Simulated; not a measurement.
## Band gap of CsH (rocksalt (001) film, 3 layers) from density functionals to GW

Aim: the gap of CsH (rocksalt (001) film, 3 layers) at several levels of theory on one structure, with the time that each takes.

Main program and level: unnamed code; density functionals, hybrids and G0W0, plane waves, PAW.

## Step 1: Starting point

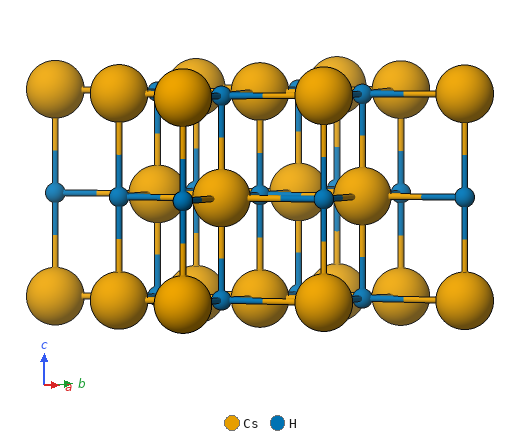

The cell as given, from the side, with the c axis up (caesium orange, hydrogen blue). 2×2×1 cells are drawn. Some periodic images of atoms are drawn too.

The cell holds 6 atoms: 3 Cs and 3 H. Cell: a = 4.509 Å, b = 4.509 Å, c = 35.300 Å, α = 90.0°, β = 90.0°, γ = 90.0°. It derives from CsH. Vacuum lies along c.

Structure file:

```cif
data_structure
_symmetry_space_group_name_H-M 'P 1'
_symmetry_Int_Tables_number 1
_cell_length_a 4.5085
_cell_length_b 4.5085
_cell_length_c 35.3000
_cell_angle_alpha 90.000
_cell_angle_beta 90.000
_cell_angle_gamma 90.000
_cell_volume 717.53
loop_
_atom_site_label
_atom_site_type_symbol
_atom_site_fract_x
_atom_site_fract_y
_atom_site_fract_z
_atom_site_occupancy
Cs1 Cs 0.00000 0.00000 0.41452 1
H2 H 0.50000 0.50000 0.41557 1
Cs3 Cs 0.50000 0.50000 0.50000 1
H4 H 0.00000 0.00000 0.50000 1
Cs5 Cs 0.00000 0.00000 0.58548 1
H6 H 0.50000 0.50000 0.58443 1
```

The structure was relaxed with LDA (ions only). The runs that relaxed it are not among those shown. Spin-orbit coupling is left out unless a step names it. The default PAW set here is soft_2. Its files were made with PBE. The Coulomb interaction is cut off across the vacuum.

## Step 2: LDA on the 4×4×1 mesh

Levels along a band path and on the mesh show where this functional puts the band edges.

This step: DFT, LDA, plane waves, PAW.

Contents of input.yaml:

```yaml
crystal:
  lattice:
    - [4.5085128368, 0.0, 0.0]
    - [0.0, 4.5085128368, 0.0]
    - [0.0, 0.0, 35.3]
  atoms:
    - { symbol: Cs, position: [0.0, 0.0, 0.4145162091] }
    - { symbol: H, position: [0.5, 0.5, 0.4155705441] }
    - { symbol: Cs, position: [0.5, 0.5, 0.5] }
    - { symbol: H, position: [0.0, 0.0, 0.5] }
    - { symbol: Cs, position: [0.0, 0.0, 0.5854837909] }
    - { symbol: H, position: [0.5, 0.5, 0.5844294559] }
  periodic: [true, true, false]
kpoints:
  mp_grid: { grid: [4, 4, 1] }
  band_path:
    path: [[0, 0, 0], [0.5, 0, 0], [0.5, 0.5, 0], [0, 0.5, 0], [0, 0, 0]]
    npoints: 10
hamiltonian:
  xc: lda
scf:
  occupations: { method: fermi_dirac, width: 0.02 }
  n_extra_bands: 6
output:
  eigenvalues: true
  forces: true
  stress: true
  write_density: true
  write_potential: true
  elf: true
  volumetric_format: npy
```

On the command line:

```console
$ dft run input.yaml --threads 4 --pin off --max-ram 17510MiB --backend cpu --events-out ev --progress --plain --runs-dir out
```

Numbers of over 12 decimals in the logs are rounded to 6 here.

Log:

```text
scf.n_extra_bands = 6 over 15 filled bands (N_el = 30.0): the run solves 21 bands
Engine: dft, aarch64-unknown-linux-gnu
Pseudopotentials: kind: paw
Pseudopotential: Cs, paw, valence charge 9, recommended cutoff 420 eV (normal), Cs.paw
Pseudopotential: H, paw, valence charge 1, recommended cutoff 420 eV (normal), H.paw
Functional definition: SPW92
  exchange = slater_x
  correlation = pw_c
Crystal: 6 atoms, lattice volume = 717.532 Å³
Basis set: ecut = 420 eV, 14101 PW (Γ)
Bands: 21, of which v1, the nominal top of the filled ones, is band 15 counted from 1 (14 counted from 0)
Symmetry: 16 space group operations
Space group: P4/mmm (ITA 123), of the structure as read, at distance tolerance 9.0e-5 Å
k-points: 6 of 16
Non-local potential: Cs, projectors of the file, l = 0: 3, l = 1: 2, l = 2: 2, l = 3: 2
Non-local potential: H, projectors of the file, l = 0: 2, l = 1: 1
PAW form: soft (Blöchl's): semilocal exchange-correlation on the pseudo side does not see the compensation charge
PAW frozen core: Cs, regenerated for the run's functional, and the local potential with it (the file was generated under x = pbe(κ = 0.804, μ = 0.219515), c = pbe(β = 0.066725))
PAW one-centre angular grid: Cs, 194 points (default); XC on 64 Gauss nodes
PAW one-centre angular grid: H, 110 points (default); XC on 64 Gauss nodes
Initial density: superposition of atomic densities (neutral atoms: chi_scale 0, normalization atom), corrected by the library's trained network
Initial wavefunctions: pseudopotential atomic-orbital guess
Functional: x = slater, c = lda
SCF iter   1: F=—  HF=-16562.345522 eV  |F-HF|=—  |Δ(HF+E_count)|=         —  Δρ=3.89e-3  dr2=1.16e-1  ethr=1.77e-3  ⟨swp⟩=17.2  Hψ=1207  notcnv=0
preconditioner: auto → Resta (q_TF=auto, 1.607 Å⁻¹)  ε∞=1.5  [insulator: Δε(μ)=1.912 eV  Ē_g=9.875 eV  σ=0.020 eV  W_gap=1.00  n_scr=54 (ndim 8)  ℏωp=6.8 eV  f_vac=0.704  D(μ)=0.00/eV (n_scr^D=0)  ε∞_Penn≈1.5  vacuum switching on, ρ_ref=7.1e-3 e/Å³]
SCF iter   2: F=—  HF=-16562.308163 eV  |F-HF|=—  |Δ(HF+E_count)|=   3.74e-2  Δρ=9.72e-4  dr2=5.93e-3  ethr=3.85e-4  ⟨swp⟩=2.2  Hψ=218  notcnv=0  defer=6
SCF iter   3: F=—  HF=-16562.307865 eV  |F-HF|=—  |Δ(HF+E_count)|=   2.99e-4  Δρ=2.23e-4  dr2=3.99e-4  ethr=1.98e-5  ⟨swp⟩=3.2  Hψ=258  notcnv=0  defer=9
SCF iter   4: F=—  HF=-16562.308104 eV  |F-HF|=—  |Δ(HF+E_count)|=   2.39e-4  Δρ=1.05e-4  dr2=1.38e-4  ethr=1.33e-6  ⟨swp⟩=2.7  Hψ=258  notcnv=0  defer=9
SCF iter   5: F=—  HF=-16562.308050 eV  |F-HF|=—  |Δ(HF+E_count)|=   5.37e-5  Δρ=2.77e-5  dr2=7.69e-6  ethr=4.59e-7  ⟨swp⟩=2.2  Hψ=189  notcnv=0  defer=9
SCF iter   6: F=—  HF=-16562.308101 eV  |F-HF|=—  |Δ(HF+E_count)|=   5.04e-5  Δρ=1.20e-5  dr2=1.53e-6  ethr=2.56e-8  ⟨swp⟩=2.2  Hψ=217  notcnv=0  defer=9
SCF iter   7: F=—  HF=-16562.308100 eV  |F-HF|=—  |Δ(HF+E_count)|=   3.05e-7  Δρ=5.43e-6  dr2=3.31e-7  ethr=5.08e-9  ⟨swp⟩=2.5  Hψ=230  notcnv=0  defer=9
SCF iter   8: F=-16562.308100 eV  HF=-16562.308100 eV  |F-HF|=1.42e-8  |Δ(HF+E_count)|=   1.51e-7  Δρ=1.20e-6  dr2=1.59e-8  ethr=3.33e-10  ⟨swp⟩=20.7  Hψ=1158  notcnv=0
SCF 1 converged in 8 iterations: F = -16562.308100 eV  dr2 = 1.59e-8
[...]
NSCF: frozen V_eff on 41 k-points
WARN: The output density's exchange-correlation potential varies sharply where the density is thin. Do not read a vacuum level from v_tot or v_xc, or from such a field of the output density. On a cell that repeats whose density bears no net charge and no dipole along the vacuum's axis use v_es (v_loc + v_h of the components); under efield.dipole_correction with no amplitude use v_es + v_field, which holds any externa [...]
SCF converged after 8 iterations
Free energy (F): -16562.308100 eV
Harris-Foulkes:  -16562.308100 eV  (|F-HF|=1.42e-8)
Internal energy: -16562.308100 eV  (E = F + TS)
E sigma→0 (E₀):  -16562.308100 eV
Fermi energy:    -2.246237 eV
--- Per-component energies (eV) ---
  E_band       = -385.079295
  E_kinetic    = 464.198684
  E_local      = -24522.889264  (includes V_loc(G=0)·N_el)
  E_nonlocal   = 101.304366
  E_hartree    = 12027.998693
  E_xc         = -543.612702
  E_vxc        = -412.714543  (∫ρ·V_xc dr)
  E_paw        = -14709.826281  (= ΣΔE_a)
  E_vpaw       = -70.978501  (= ΣTr[D̂ρ^β])
  E_aug_tail   = -0.003027  (compensation charges beyond the density's cutoff)
  E_ewald      = 10619.709761
  E_core_change = 0.811669  (= ΣΔE_core)
  E_smearing   = -0.000000  (= −TS)
  E_closure    = 0.000000  (closes the sum)
  Σ components = -16562.308100   (vs F -16562.308100, Δ=0.00e0)
--- Forces (eV/Å), atoms counted from 1 ---
  atom   1  Cs     0.00000000     0.00000000     0.00153643
  atom   2  H      0.00000000     0.00000000    -0.00264680
  atom   3  Cs     0.00000000     0.00000000     0.00000000
  atom   4  H     -0.00000000    -0.00000000     0.00000000
  atom   5  Cs     0.00000000     0.00000000    -0.00153643
  atom   6  H      0.00000000     0.00000000     0.00264680
  max |Σ_I F_I| component: 1.42e-29 eV/Å
--- 2D stress c σ (N/m, compression-positive) ---
       -1.502513       0.000000       0.000000
        0.000000      -1.502513       0.000000
        0.000000       0.000000       0.000000
  P = ½ c Tr σ = -1.5025 N/m
--- Band table (eV; the first three rows and the last of 6) ---
  k-point 0: bands = [... 11 lower, -11.3336, -5.0409, -4.5489, -4.4119, -0.7434 (-0.7446°), -0.7314 (-0.7327°), -0.4659 (-0.4659°), 0.2638, ... 2 higher]
  k-point 1: bands = [... 11 lower, -11.3433, -4.4798, -4.1266, -3.9217, -0.6809 (-0.6810°), -0.5913 (-0.5915°), -0.1022 (-0.1034°), 0.0090 (0.0072°), ... 2 higher]
  k-point 2: bands = [... 11 lower, -11.3666, -3.7870, -3.6724, -3.3065, -1.1737, -1.1703, -0.4975, 0.0461 (0.0461°), ... 2 higher]
  k-point 5: bands = [... 11 lower, -11.5385, -4.5220, -4.4184, -4.0530, -0.2499, -0.2499, 0.5861, 0.5861, ... 2 higher]
  ° read free of the cell's end (the report's vacuum.weakly_bound_levels)
```

The job ended after 7.2 s (4 threads of Arm Neoverse V2, shared host; peak memory 0.9 GiB).

This step gave:

```
filled bands                    : 15
gap                             : 2.133 eV
valence top at                  : X
conduction bottom at            : X
least direct gap                : 2.133 eV
cell height                     : 35.3 Å
thickness between outer atoms   : 6.035 Å
ionisation potential (top face) : 3.306 eV
electron affinity (top face)    : 1.174 eV
```

Over mesh and path the gap is 2.133 eV, direct, at k = (0.500, 0.000, 0.000). The program's warnings for this run: xc potential rough in thin density.

## Step 3: LDA+SOC on the 4×4×1 mesh

This run has two-component orbitals with spin-orbit coupling.

This step: DFT, LDA with spin-orbit coupling, plane waves, PAW.

input.yaml, the sections that differ from step 2:

```yaml
kpoints:
  mp_grid: { grid: [4, 4, 1] }
  band_path:
    path: [[0.0, 0.0, 0.0], [0.5, 0.0, 0.0], [0.5, 0.5, 0.0], [0.0, 0.5, 0.0]]
    npoints: 1
scf:
  occupations: { method: fixed }
  n_extra_bands: 12
magnetization:
  noncollinear: true
  spin_orbit: true
# crystal, hamiltonian, output: as in step 2
```

Log:

```text
[...]
non-collinear run that drives no moment, with spin-orbit: no starting moment large enough to seed its density (crystal.atoms[].spin), no starting occupations that ask for one, no magnetisation constraint and no magnetic field, so the semilocal B_xc is pinned to zero
Crystal: 6 atoms, lattice volume = 717.532 Å³
Basis set: ecut = 420 eV, 14101 PW (Γ)
Bands: 42, of which v1, the nominal top of the filled ones, is band 30 counted from 1 (29 counted from 0)
Symmetry: 16 space group operations + 16 with time reversal
[...]
k-points: 6 of 16
Projection manifold: j_resolved (fully-relativistic pseudo-atomic orbitals)
[...]
atom   5  Cs     0.00000000     0.00000000    -0.00218205
  atom   6  H      0.00000000     0.00000000     0.00193119
  max |Σ_I F_I| component: 6.29e-29 eV/Å
--- 2D stress c σ (N/m, compression-positive) ---
       -1.510033       0.000000       0.000000
        0.000000      -1.510033       0.000000
        0.000000       0.000000       0.000000
  P = ½ c Tr σ = -1.5100 N/m
--- Band table (eV; the first three rows and the last of 6) ---
  k-point 0: bands = [... 26 lower, -4.5505, -4.5505, -4.4123, -4.4123, -0.7458 (-0.7470°), -0.7458 (-0.7470°), -0.7343 (-0.7356°), -0.7343 (-0.7356°), ... 8 higher]
  k-point 1: bands = [... 26 lower, -4.1283, -4.1283, -3.9221, -3.9221, -0.6843 (-0.6844°), -0.6843 (-0.6844°), -0.5922 (-0.5924°), -0.5922 (-0.5924°), ... 8 higher]
  k-point 2: bands = [... 26 lower, -3.6738, -3.6738, -3.3077, -3.3077, -1.1763, -1.1763, -1.1686, -1.1686, ... 8 higher]
  k-point 5: bands = [... 26 lower, -4.4211, -4.4211, -4.0559, -4.0559, -0.2678, -0.2678, -0.2361, -0.2361, ... 8 higher]
  ° read free of the cell's end (the report's vacuum.weakly_bound_levels)
[key lines of the parts left out:]
SCF converged after 8 iterations
Magnetization: |M| = 0.0000 μB,  M = (+0.0000, +0.0000, +0.0000) μB
Free energy (F): -16574.615813 eV
Fermi energy:    -3.307683 eV
```

The job ended after 27 s (4 threads; peak memory 2.2 GiB).

This step gave:

```
gap                             : 2.131 eV
valence top at                  : X
conduction bottom at            : X
least direct gap                : 2.131 eV
cell height                     : 35.3 Å
thickness between outer atoms   : 6.035 Å
ionisation potential (top face) : 3.308 eV
electron affinity (top face)    : 1.176 eV
```

Over mesh and listed points the gap is 2.131 eV, direct, at k = (0.500, 0.000, 0.000). LDA+SOC against LDA: 2.131 − 2.133 = −0.002 eV, with the same mesh, set of files (read in its fully relativistic form for the spin-orbit run) and cutoff, and both edges at the same k points. The spin-orbit run sees mesh and listed points alone, so its gap is an upper bound: the coupling can move an edge off these points, and the change over the zone, its sign included where it is small, is not known.

## Step 4: HSE06 on the 4×4×1 mesh

HSE06 mixes in a quarter of exact exchange at short range.

This step: DFT, HSE06, plane waves, PAW.

Changes to input.yaml since step 3:

```diff
@@ -19,16 +19,7 @@
 hamiltonian:
-  xc: lda
+  xc: hse06
 scf:
   occupations: { method: fixed }
-  n_extra_bands: 12
-magnetization:
-  noncollinear: true
-  spin_orbit: true
+  n_extra_bands: 6
 output:
   eigenvalues: true
-  forces: true
-  stress: true
-  write_density: true
-  write_potential: true
-  elf: true
-  volumetric_format: npy
```

Log:

```text
[...]
davidson cushion auto → on  (no smearing: the cushion is to keep the highest requested band from converging to the state above it; pin scf.eigensolver.cushion to override)
Crystal: 6 atoms, lattice volume = 717.532 Å³
Basis set: ecut = 420 eV, 14101 PW (Γ)
Bands: 21, of which v1, the nominal top of the filled ones, is band 15 counted from 1 (14 counted from 0)
Symmetry: 16 space group operations
[...]
k-points: 6 of 16
[...]
k-point 0: bands = [... 11 lower, -12.1550, -5.3621, -4.9624, -4.7648, -0.5084, -0.4984, 0.4588, 0.6181, ... 2 higher]
  k-point 1: bands = [... 11 lower, -12.1648, -4.8118, -4.5337, -4.2754, -0.2070, -0.1905, 0.5830, 0.7102, ... 2 higher]
  k-point 2: bands = [... 11 lower, -12.1876, -4.1935, -4.0723, -3.7106, -0.3234, -0.3130, 0.3126, 0.6586, ... 2 higher]
  k-point 5: bands = [... 11 lower, -12.3683, -4.9433, -4.8371, -4.4661, 0.6501, 0.6501, 1.4091, 1.4091, ... 2 higher]
  the weakly bound empty levels are not read free of the cell's end (exact_exchange)
[key lines of the parts left out:]
Free energy (F): -17075.628075 eV
Fermi energy:    -3.710645 eV
```

Elapsed: 2.2 min, on 4 threads; peak memory 2.6 GiB; 8.6 min of CPU time.

This step gave:

```
gap                             : 3.202 eV
valence top at                  : X
conduction bottom at            : Γ
least direct gap                : 3.387 eV
ionisation potential (top face) : 3.711 eV
electron affinity (top face)    : 0.5083 eV
exact-exchange fraction         : 0.25
```

Over mesh and listed points the gap is 3.202 eV, from k = (0.500, 0.000, 0.000) to k = Γ. The least direct gap found is 3.387 eV, at k = (0.500, 0.000, 0.000). HSE06 against LDA: 3.202 − 2.133 = +1.069 eV. Mesh, set of files and cutoff are the same, but the conduction bottom lies at another k point, so this need not be the shift of one pair of states.

(Continued in part 2 of 2.)

[Paths, hosts, dates, memory and timing lines, banners, echoed tables and standing remarks are left out of the program output.]

[Logs are printed without paths, hosts, clocks, repeated set-up lines and the standing remarks that a program may print on its own settings, such as how far it seeks lower states.]

[Runs of the session that timed out or met a known fault of the program may be left out.]

[Cells called generated may have been cut or substituted from an entry of the Crystallography Open Database or the Materials Project.]

[Hosts, paths, dates, database ids (printed as entryN), source tags and the programs' standing remarks are cut or masked in the printed files.]
